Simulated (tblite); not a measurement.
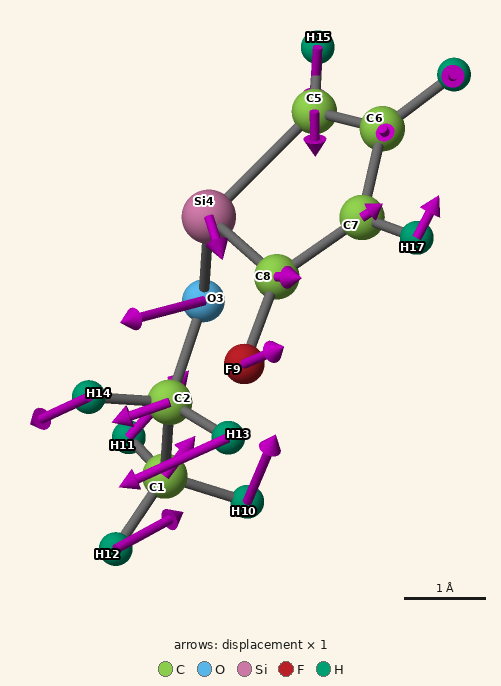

A relaxation of C₆H₈FOSi (multiplicity 2). The starting structure is drawn; purple arrows show the displacements, at their true length. The two geometries are superimposed by the best rigid fit.

Style: ball-and-stick. Shown from a free direction.

All numbers below come from GFN2-xTB geometry optimisation, gas phase in tblite 0.8.0. 

> What did the optimiser do to the structure, and how much energy did it gain?

Over 125 geometry steps the energy falls by 0.848 eV. The atom that moves furthest after the best rigid fit is an H atom (1.50 Å). Largest moves by element: H 1.50 Å, O 1.43 Å, F 0.82 Å, C 0.77 Å, Si 0.60 Å. Near-neighbour distances that change, for instance: O–Si 1.703 → 1.606 Å, C–C 1.311 → 1.366 Å, C–H 1.121 → 1.078 Å, C–O 1.371 → 1.410 Å. Among the angles between lasting bonds that change: O–Si–C 113.6° → 135.4°, C–O–Si 112.1° → 131.3°, O–Si–C 113.4° → 132.6°. Among other motions, torsion angles change about C–O by about 135°. Cost: 1.1 s on 1 thread of Arm Neoverse V1, with other jobs on the host.
